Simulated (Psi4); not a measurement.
**MP2/aug-cc-pVDZ run of SiH2O2 (SMILES O[Si]O)**

Aim: the vertical ionisation energy of SiH2O2 at MP2/aug-cc-pVDZ, from 2 runs. 

Program for the calculation: Psi4 1.11.

## 1. The system as given

SiH2O2 has 5 atoms, charge 0, and is taken as a singlet. SMILES: `O[Si]O`. Geometry: relaxed at PBE0-D4/def2-TZVP. This is one conformer, not always the lowest.

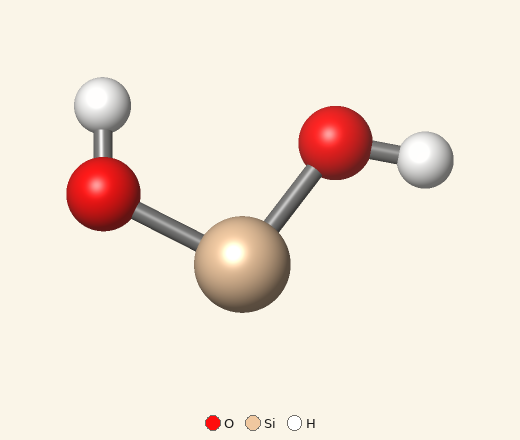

Viewed from a chosen angle; oxygen red, silicon light orange, hydrogen white.

## 2. The energy at MP2/aug-cc-pVDZ

Contents of calc.inp:

```
memory 2200 mb

molecule m {
  0 1
  O     -1.443200    -0.105600    -0.275000
  Si    -0.212000    -0.791300     0.567700
  O      1.036000     0.187500     0.068600
  H     -1.231900     0.648900    -0.836100
  H      1.901100    -0.013100     0.433400
  symmetry c1
}

set {
  basis           aug-cc-pVDZ
  reference       rhf
  puream          true
  e_convergence   1e-09
  d_convergence   1e-08
  scf_type        pk
  num_frozen_docc 7
  mp2_type        conv
}

e_tot, wfn = energy('mp2', return_wfn=True)
print_variables()
```

Launch:

```sh
$ psi4 -n 1 calc.inp calc.out
```

calc.out:

```text
Psi4 1.11 release

   => Loading Basis Set <=

    Name: AUG-CC-PVDZ
    Role: ORBITAL
    Keyword: BASIS

         ---------------------------------------------------------
                                   SCF
                              RHF Reference
                        1 Threads,   2098 MiB Core
         ---------------------------------------------------------

  ==> Geometry <==

    Molecular point group: c1
    Full point group: C1

    Geometry (in Angstrom), charge = 0, multiplicity = 1:

       Center              X                  Y                   Z               Mass
    ------------   -----------------  -----------------  -----------------  -----------------
         O           -1.253310611428     0.220095381311    -0.471431543937    15.994914619570
         SI          -0.022110611428    -0.465604618689     0.371268456063    27.976926534650
         O            1.225889388572     0.513195381311    -0.127831543937    15.994914619570
         H           -1.042010611428     0.974595381311    -1.032531543937     1.007825032230
         H            2.090989388572     0.312595381311     0.236968456063     1.007825032230

  Running in c1 symmetry.

  Rotational constants: A =      0.88367  B =      0.29831  C =      0.22302 [cm^-1]
  Rotational constants: A =  26491.62964  B =   8942.99920  C =   6685.96318 [MHz]
  Nuclear repulsion =  103.646253627355790

  Charge       = 0
  Multiplicity = 1
  Electrons    = 32
  Nalpha       = 16
  Nbeta        = 16

  ==> Algorithm <==

  SCF Algorithm Type is PK.
  DIIS enabled.
  MOM disabled.
  Fractional occupation disabled.
  Guess Type is SAD.
  Energy threshold   = 1.00e-09
  Density threshold  = 1.00e-08
  Integral threshold = 1.00e-12

  ==> Primary Basis <==

  Basis Set: AUG-CC-PVDZ
    Blend: AUG-CC-PVDZ
    Number of shells: 39
    Number of basis functions: 91
    Number of Cartesian functions: 97
    Spherical Harmonics?: true
    Max angular momentum: 2

  ==> Integral Setup <==

  Using in-core PK algorithm.
   Calculation information:
      Number of atoms:                   5
      Number of AO shells:              39
      Number of primitives:            117
      Number of atomic orbitals:        97
      Number of basis functions:        91

      Integral cutoff                 1.00e-12
      Number of threads:                 1

  Performing in-core PK
  Using 17526782 doubles for integral storage.
  We computed 304356 shell quartets total.
  Whereas there are 304590 unique shell quartets.

  ==> DiskJK: Disk-Based J/K Matrices <==

    J tasked:                  Yes
    K tasked:                  Yes
    wK tasked:                  No
    Memory [MiB]:             1573
    Schwarz Cutoff:          1E-12

  Minimum eigenvalue in the overlap matrix is 8.8585999823E-04.
  Reciprocal condition number of the overlap matrix is 1.2217492205E-04.
    Using symmetric orthogonalization.

  ==> Pre-Iterations <==

  SCF Guess: Superposition of Atomic Densities via on-the-fly atomic UHF (no occupation information).

   -------------------------
    Irrep   Nso     Nmo
   -------------------------
     A         91      91
   -------------------------
    Total      91      91
   -------------------------

  ==> Iterations <==

                        Total Energy        Delta E     RMS |[F,P]|

   @RHF iter SAD:  -438.87586557680390   -4.38876e+02   0.00000e+00
   @RHF iter   1:  -439.75417032155661   -8.78305e-01   6.80606e-03 ADIIS/DIIS
   @RHF iter   2:  -439.84379768785868   -8.96274e-02   4.64754e-03 ADIIS/DIIS
   @RHF iter   3:  -439.90828671029880   -6.44890e-02   3.69688e-04 ADIIS/DIIS
   @RHF iter   4:  -439.90915793902673   -8.71229e-04   6.89719e-05 DIIS
   @RHF iter   5:  -439.90919650185850   -3.85628e-05   2.37138e-05 DIIS
   @RHF iter   6:  -439.90920057774952   -4.07589e-06   1.10132e-05 DIIS
   @RHF iter   7:  -439.90920132358735   -7.45838e-07   2.24101e-06 DIIS
   @RHF iter   8:  -439.90920138557260   -6.19852e-08   5.64527e-07 DIIS
   @RHF iter   9:  -439.90920138987462   -4.30202e-09   1.34341e-07 DIIS
   @RHF iter  10:  -439.90920139012695   -2.52328e-10   3.14986e-08 DIIS
   @RHF iter  11:  -439.90920139014077   -1.38130e-11   7.41198e-09 DIIS
  Energy and wave function converged.

  ==> Post-Iterations <==

    Orbital Energies [Eh]
    ---------------------

    Doubly Occupied:

       1A    -68.834480     2A    -20.584067     3A    -20.576876
       4A     -6.173105     5A     -4.276588     6A     -4.275721
       7A     -4.274565     8A     -1.372549     9A     -1.340256
      10A     -0.764156    11A     -0.715059    12A     -0.595747
      13A     -0.556759    14A     -0.555480    15A     -0.510947
      16A     -0.358408

    Virtual:

      17A      0.036593    18A      0.041553    19A      0.050170
      20A      0.063200    21A      0.078090    22A      0.109813
      23A      0.117441    24A      0.159788    25A      0.194846
      26A      0.195520    27A      0.221635    28A      0.226612
      29A      0.229051    30A      0.231112    31A      0.251652
      32A      0.287156    33A      0.298603    34A      0.310122
      35A      0.345468    36A      0.386337    37A      0.389851
      38A      0.408960    39A      0.421325    40A      0.432066
      41A      0.441399    42A      0.495910    43A      0.531262
      44A      0.571449    45A      0.579996    46A      0.620166
      47A      0.646810    48A      0.669956    49A      0.731735
      50A      0.735599    51A      0.747348    52A      0.751727
      53A      0.860997    54A      0.900890    55A      0.967203
      56A      0.994586    57A      1.068643    58A      1.090956
      59A      1.144349    60A      1.149773    61A      1.236806
      62A      1.239361    63A      1.249389    64A      1.318344
      65A      1.423717    66A      1.490233    67A      1.517772
      68A      1.561911    69A      1.583082    70A      1.715797
      71A      1.767062    72A      2.041948    73A      2.130470
      74A      2.229778    75A      2.284926    76A      2.469363
      77A      2.486370    78A      2.678729    79A      2.711163
      80A      2.894368    81A      2.929657    82A      3.624296
      83A      3.642155    84A      3.663040    85A      3.690434
      86A      3.700393    87A      3.709655    88A      3.740068
      89A      3.752853    90A      4.214527    91A      4.246498

    Final Occupation by Irrep:
              A
    DOCC [    16 ]
    NA   [    16 ]
    NB   [    16 ]

  @RHF Final Energy:  -439.90920139014077

   => Energetics <=

    Nuclear Repulsion Energy =            103.6462536273557902
    One-Electron Energy =                -815.5813866469469531
    Two-Electron Energy =                 272.0259316294503833
    Total Energy =                       -439.9092013901407654

Computation Completed

Properties will be evaluated at   0.000000,   0.000000,   0.000000 [a0]

Properties computed using the SCF density matrix

 Multipole Moments:

 ------------------------------------------------------------------------------------
     Multipole            Electronic (a.u.)      Nuclear  (a.u.)        Total (a.u.)
 ------------------------------------------------------------------------------------

 L = 1.  Multiply by 2.5417464519 to convert [e a0] to [Debye]
 Dipole X            :         -0.2961533            0.9827718            0.6866185
 Dipole Y            :         -0.9547714            1.2000747            0.2453033
 Dipole Z            :          0.7026695           -0.7406014           -0.0379320
 Magnitude           :                                                    0.7301079

 ------------------------------------------------------------------------------------

	total time  =          4 seconds =       0.07 minutes
 MINTS: Wrapper to libmints.

   Calculation information:
      Number of threads:                 1
      Number of atoms:                   5
      Number of AO shells:              39
      Number of SO shells:              39
      Number of primitives:            117
      Number of atomic orbitals:        97
      Number of basis functions:        91

      Number of irreps:                  1
      Integral cutoff                 1.00e-12
      Number of functions per irrep: [  91 ]

 OEINTS: Overlap, kinetic, potential, dipole, and quadrupole integrals
         stored in file 35.

      Computing two-electron integrals...done
      Computed 8619733 non-zero two-electron integrals.
        Stored in file 33.

  Module OCC Options:
  ----------------------------------------------------------------------------
  ACTIVE                        => (empty)
  BASIS_RELATIVISTIC            => (empty)
  BENCH                         => (empty)
  CACHELEVEL                    => (empty)
  CCL_ENERGY                    => (empty)
  CC_MAXITER                    => (empty)
  CC_TYPE                       => (empty)
  CEPA_OS_SCALE                 => (empty)
  CEPA_SOS_SCALE                => (empty)
  CEPA_SS_SCALE                 => (empty)
  CEPA_TYPE                     => (empty)
  CI_TYPE                       => (empty)
  CUBEPROP_BASIS_FUNCTIONS      => (empty)
  CUBEPROP_FILEPATH             => (empty)
  CUBEPROP_ISOCONTOUR_THRESHOLD => (empty)
  CUBEPROP_ORBITALS             => (empty)
  CUBEPROP_TASKS                => (empty)
  CUBIC_BASIS_TOLERANCE         => (empty)
  CUBIC_BLOCK_MAX_POINTS        => (empty)
  CUBIC_GRID_OVERAGE            => (empty)
  CUBIC_GRID_SPACING            => (empty)
  CUTOFF                        => (empty)
  DDX                           => (empty)
  DEBUG                         => (empty)
  DERTYPE                       => (empty)
  DF_BASIS_CC                   => (empty)
  DIE_IF_NOT_CONVERGED          => (empty)
  DIIS_MAX_VECS                 => (empty)
  DIIS_MIN_VECS                 => (empty)
  DKH_ORDER                     => (empty)
  DOCC                          => (empty)
  DO_DIIS                       => (empty)
  DO_LEVEL_SHIFT                => (empty)
  DO_SCS                        => (empty)
  DO_SOS                        => (empty)
  E3_SCALE                      => (empty)
  EA_POLES                      => (empty)
  EKT_EA                        => (empty)
  EKT_IP                        => (empty)
  EP_EA_POLES                   => (empty)
  EP_IP_POLES                   => (empty)
  EP_MAXITER                    => (empty)
  EXTERNAL_POTENTIAL_SYMMETRY   => (empty)
  E_CONVERGENCE                 => 1e-09           !
  FREEZE_CORE                   => (empty)
  FREEZE_CORE_POLICY            => (empty)
  FROZEN_DOCC                   => (empty)
  FROZEN_UOCC                   => (empty)
  INTEGRAL_PACKAGE              => (empty)
  IP_POLES                      => (empty)
  LEVEL_SHIFT                   => (empty)
  LITERAL_CFOUR                 => (empty)
  LS_THC_BASIS_TOLERANCE        => (empty)
  LS_THC_DF                     => (empty)
  LS_THC_PRUNING_SCHEME         => (empty)
  LS_THC_RADIAL_POINTS          => (empty)
  LS_THC_SPHERICAL_POINTS       => (empty)
  LS_THC_S_EPSILON              => (empty)
  LS_THC_WEIGHTS_TOLERANCE      => (empty)
  MAT_NUM_COLUMN_PRINT          => (empty)
  MAX_MOGRAD_CONVERGENCE        => (empty)
  MAX_RADIAL_MOMENT             => (empty)
  MBIS_D_CONVERGENCE            => (empty)
  MBIS_MAXITER                  => (empty)
  MBIS_PRUNING_SCHEME           => (empty)
  MBIS_RADIAL_POINTS            => (empty)
  MBIS_SPHERICAL_POINTS         => (empty)
  MOGRAD_DAMPING                => (empty)
  MOLDEN_WITH_VIRTUAL           => (empty)
  MO_MAXITER                    => (empty)
  MO_READ                       => (empty)
  MO_STEP_MAX                   => (empty)
  MO_WRITE                      => (empty)
  MP2_OS_SCALE                  => (empty)
  MP2_SOS_SCALE                 => (empty)
  MP2_SOS_SCALE2                => (empty)
  MP2_SS_SCALE                  => (empty)
  MP2_TYPE                      => CONV            !
  MP_TYPE                       => (empty)
  NAT_ORBS                      => (empty)
  NUM_FROZEN_DOCC               => 7               !
  NUM_FROZEN_UOCC               => (empty)
  NUM_GPUS                      => (empty)
  OCC_ORBS_PRINT                => (empty)
  OEPROP                        => (empty)
  OPT_METHOD                    => (empty)
  ORBITAL_OPTIMIZER_PACKAGE     => (empty)
  ORB_OPT                       => FALSE           !
  ORB_RESP_SOLVER               => (empty)
  ORTH_TYPE                     => (empty)
  OS_SCALE                      => (empty)
  PARENT_SYMMETRY               => (empty)
  PCG_BETA_TYPE                 => (empty)
  PCG_CONVERGENCE               => (empty)
  PCG_MAXITER                   => (empty)
  PCM                           => (empty)
  PE                            => (empty)
  PRINT                         => (empty)
  PRINT_NOONS                   => (empty)
  PROPERTIES                    => (empty)
  PROPERTIES_ORIGIN             => (empty)
  PUREAM                        => TRUE            !
  QC_MODULE                     => (empty)
  RAS1                          => (empty)
  RAS2                          => (empty)
  RAS3                          => (empty)
  RAS4                          => (empty)
  RELATIVISTIC                  => (empty)
  RELAXED                       => (empty)
  REMP_A                        => (empty)
  RESTRICTED_DOCC               => (empty)
  RESTRICTED_UOCC               => (empty)
  RMS_MOGRAD_CONVERGENCE        => (empty)
  R_CONVERGENCE                 => (empty)
  SCF_TYPE                      => PK              !
  SCREENING                     => (empty)
  SCS_TYPE                      => (empty)
  SOCC                          => (empty)
  SOS_TYPE                      => (empty)
  SPIN_SCALE_TYPE               => NONE            !
  SS_SCALE                      => (empty)
  SYMMETRIZE                    => (empty)
  TPDM_ABCD_TYPE                => (empty)
  WFN                           => (empty)
  WFN_TYPE                      => OMP2            !
  WRITER_FILE_LABEL             => (empty)
  ZORA_BASIS_TOLERANCE          => (empty)
  ZORA_NR_DEBUG                 => (empty)
  ZORA_PRUNING_SCHEME           => (empty)
  ZORA_RADIAL_POINTS            => (empty)
  ZORA_SPHERICAL_POINTS         => (empty)

 ==============================================================================
 ==============================================================================
 ==============================================================================

                             MP2

 ==============================================================================
 ==============================================================================
 ==============================================================================

	MO spaces per irreps...

	IRREP   FC    OCC   VIR  FV
	==============================
	   A     7     9    75    0
	==============================

	Memory is   2200 MB
	Cost of iabc is     48 MB
	Cost of abcd is    240 MB
	Switching to the incore algorithm for iabc..
	Switching to the incore algorithm for abcd..

	Computing MP2 energy using SCF MOs (Canonical MP2)...
	==============================================================================
	Nuclear Repulsion Energy (a.u.)    :   103.64625362735579
	SCF Energy (a.u.)                  :  -439.90920139014077
	REF Energy (a.u.)                  :  -439.90920139014077
	Alpha-Alpha Contribution (a.u.)    :    -0.06433347906559
	Alpha-Beta Contribution (a.u.)     :    -0.36374396264703
	Beta-Beta Contribution (a.u.)      :    -0.06433347906559
	Scaled_SS Correlation Energy (a.u.):    -0.04288898604373
	Scaled_OS Correlation Energy (a.u.):    -0.43649275517644
	SCS-MP2 Total Energy (a.u.)        :  -440.38858313136097
	SOS-MP2 Total Energy (a.u.)        :  -440.34569414531722
	SCSN-MP2 Total Energy (a.u.)       :  -440.13565523645161
	SCS-MP2-VDW Total Energy (a.u.)    :  -440.43912714139452
	SOS-PI-MP2 Total Energy (a.u.)     :  -440.41844293784663
	MP2 Correlation Energy (a.u.)      :    -0.49241092077822
	MP2 Total Energy (a.u.)            :  -440.40161231091901
	==============================================================================

	total time  =          2 seconds =       0.03 minutes

  Variable Map:
  ----------------------------------------------------------------------------
  "CURRENT CORRELATION ENERGY"           =>      -0.492410920778
  "CURRENT ENERGY"                       =>    -440.401612310919
  "CURRENT REFERENCE ENERGY"             =>    -439.909201390141
  "DD SOLVATION ENERGY"                  =>       0.000000000000
  "HF KINETIC ENERGY"                    =>     439.671592665565
  "HF POTENTIAL ENERGY"                  =>    -879.580794055706
  "HF TOTAL ENERGY"                      =>    -439.909201390141
  "HF VIRIAL RATIO"                      =>       2.000540423190
  "MP2 CORRELATION ENERGY"               =>      -0.492410920778
  "MP2 DOUBLES ENERGY"                   =>      -0.492410920778
  "MP2 OPPOSITE-SPIN CORRELATION ENERGY" =>      -0.363743962647
  "MP2 SAME-SPIN CORRELATION ENERGY"     =>      -0.128666958131
  "MP2 SINGLES ENERGY"                   =>       0.000000000000
  "MP2 TOTAL ENERGY"                     =>    -440.401612310919
  "NUCLEAR REPULSION ENERGY"             =>     103.646253627356
  "ONE-ELECTRON ENERGY"                  =>    -815.581386646947
  "PCM POLARIZATION ENERGY"              =>       0.000000000000
  "PE ENERGY"                            =>       0.000000000000
  "SCF ITERATION ENERGY"                 =>    -439.909201390141
  "SCF ITERATIONS"                       =>      11.000000000000
  "SCF TOTAL ENERGY"                     =>    -439.909201390141
  "SCS(N)-MP2 CORRELATION ENERGY"        =>      -0.226453846311
  "SCS(N)-MP2 TOTAL ENERGY"              =>    -440.135655236452
  "SCS-MP2 CORRELATION ENERGY"           =>      -0.479381741220
  "SCS-MP2 TOTAL ENERGY"                 =>    -440.388583131361
  "SCS-MP2-VDW CORRELATION ENERGY"       =>      -0.529925751254
  "SCS-MP2-VDW TOTAL ENERGY"             =>    -440.439127141395
  "SOS-MP2 CORRELATION ENERGY"           =>      -0.436492755176
  "SOS-MP2 TOTAL ENERGY"                 =>    -440.345694145317
  "SOS-PI-MP2 CORRELATION ENERGY"        =>      -0.509241547706
  "SOS-PI-MP2 TOTAL ENERGY"              =>    -440.418442937847
  "TWO-ELECTRON ENERGY"                  =>     272.025931629450

  Array Variable Map:
  ----------------------------------------------------------------------------
  "CURRENT DIPOLE"                       =>       0.686618470892 ... -0.037931957380 1 by 3
  "SCF DIPOLE"                           =>       0.686618470892 ... -0.037931957380 1 by 3
  "SCF TOTAL ENERGIES"                   =>    -438.875865576804 ... -439.909201390141 1 by 12

    Psi4 run time: 0:00:07.52
```

Wall time 8.7 s (1 thread of AMD EPYC 7R43 (Zen 3), shared host); peak memory 0.46 GiB.

(Part 1 of 2 ends here.)
